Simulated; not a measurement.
# C$_{6}$H$_{20}$In$_{2}$N$_{2}$ (charge +1, doublet): what the fields show

```yaml
atoms:
  - { symbol: In, position_ang: [0.2821, 0.1846, 1.6437] }
  - { symbol: C, position_ang: [2.3309, 0.7861, 2.0552] }
  - { symbol: C, position_ang: [-1.6959, -0.3244, 2.3392] }
  - { symbol: N, position_ang: [0.7151, -1.4881, 0.0870] }
  - { symbol: C, position_ang: [0.0037, -2.7575, 0.2011] }
  - { symbol: In, position_ang: [0.1817, -0.0570, -1.6671] }
  - { symbol: C, position_ang: [2.1995, 0.4690, -2.2841] }
  - { symbol: C, position_ang: [-1.8326, -0.6523, -2.1609] }
  - { symbol: N, position_ang: [-0.1621, 1.6406, -0.1150] }
  - { symbol: C, position_ang: [-1.4312, 2.3614, -0.1289] }
  - { symbol: H, position_ang: [2.8933, 0.8813, 1.1068] }
  - { symbol: H, position_ang: [2.8023, 0.0189, 2.6988] }
  - { symbol: H, position_ang: [2.3146, 1.7581, 2.5842] }
  - { symbol: H, position_ang: [-1.6373, -1.2033, 3.0092] }
  - { symbol: H, position_ang: [-2.1240, 0.5320, 2.8943] }
  - { symbol: H, position_ang: [-2.3437, -0.5633, 1.4741] }
  - { symbol: H, position_ang: [1.7330, -1.6646, 0.0690] }
  - { symbol: H, position_ang: [-1.0908, -2.5929, 0.2226] }
  - { symbol: H, position_ang: [0.2345, -3.4391, -0.6490] }
  - { symbol: H, position_ang: [0.2890, -3.3102, 1.1250] }
  - { symbol: H, position_ang: [2.8177, 0.6976, -1.3952] }
  - { symbol: H, position_ang: [2.1474, 1.3544, -2.9462] }
  - { symbol: H, position_ang: [2.6341, -0.3855, -2.8372] }
  - { symbol: H, position_ang: [-1.8106, -1.6186, -2.7000] }
  - { symbol: H, position_ang: [-2.4256, -0.7617, -1.2327] }
  - { symbol: H, position_ang: [-2.2976, 0.1172, -2.8063] }
  - { symbol: H, position_ang: [0.6174, 2.3150, -0.1878] }
  - { symbol: H, position_ang: [-1.5581, 2.9579, -1.0608] }
  - { symbol: H, position_ang: [-1.5045, 3.0866, 0.7132] }
  - { symbol: H, position_ang: [-2.2824, 1.6579, -0.0521] }
```

Geometry: PBE-D4/def2-SVP; core potentials replace the inner electrons of In.

The calculation used an electronic-structure code, UKS PBE0-D4/def2-TZVP.

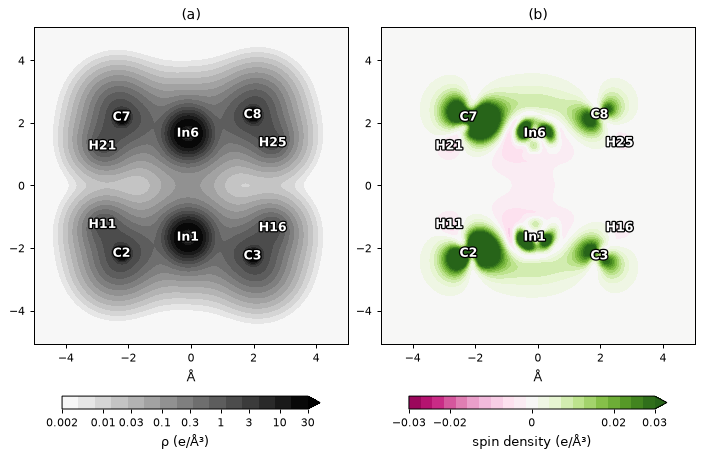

Figure 1. (a) electron density; (b) spin density on the plane of atoms In6, C8 and H25.

Q: What does the map show?

A: Atoms in the plane: In, C and H.
C–In (2.16 Å): the density is about 0.67 e/Å³ at the midpoint.
C–H (1.11 Å): the density is about 1.9 e/Å³ at the midpoint.
The unpaired spin (1 electron) lies mostly on N4 (about 0.3), N9 (about 0.3), C7 (about 0.1) and C2 (about 0.1), in electrons by Hirshfeld's partition.

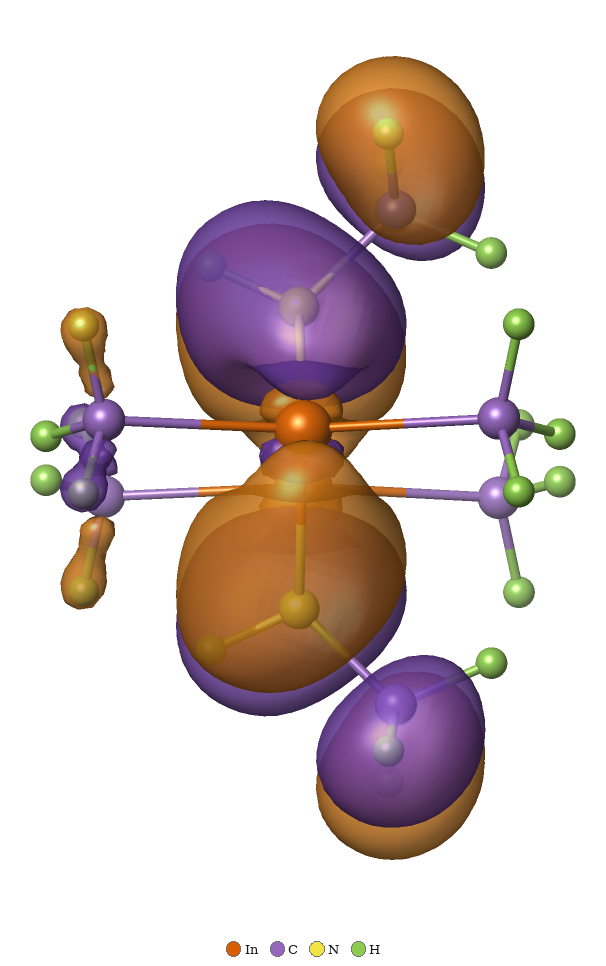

Figure 2. The HOMO (β) at ±0.06 Å⁻³ᐟ² (orange and purple are the two phases), seen from one side.

Q: Where does this orbital lie, and at what energy?

A: It lies mainly on N4 (about 25 %), N9 (about 25 %), In6 (about 10 %) and In1 (about 10 %). Its energy is −10.65 eV.

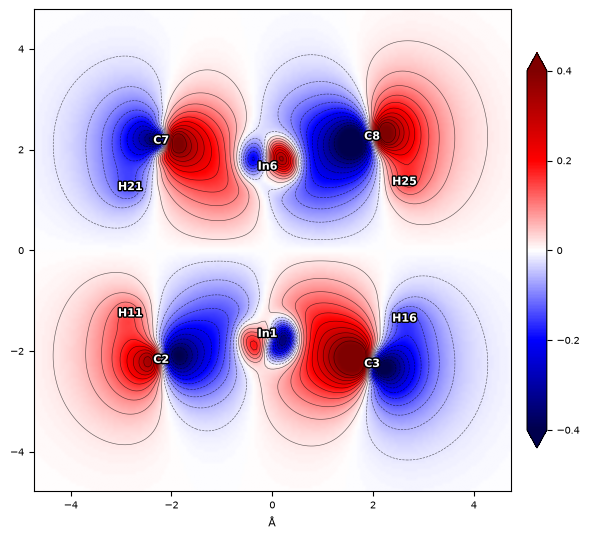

Figure 3. The HOMO−1 (α) on the plane of atoms In6, C8 and H25 (values in Å⁻³ᐟ²; the overall sign is arbitrary).

Q: Where does this orbital lie, and at what energy?

A: By Hirshfeld shares it lies mainly on C3 (about 20 %), C8 (about 20 %), In6 (about 10 %), In1 (about 10 %), C7 (about 10 %) and C2 (about 10 %). Its energy is −11.34 eV.

Time and hardware: the PBE0-D4/def2-TZVP single point behind this (30 atoms in its input) took 10 s (wall time) on one NVIDIA H100 GPU, with 2 threads of AMD EPYC 7R13. Command: `dft run in.yaml --threads 2 --pin off --events-out ev --progress --plain --max-ram 32768MiB --backend cuda --devices 0, --max-vram 18GiB`. The host and GPU were shared with other jobs. The program was a development build.
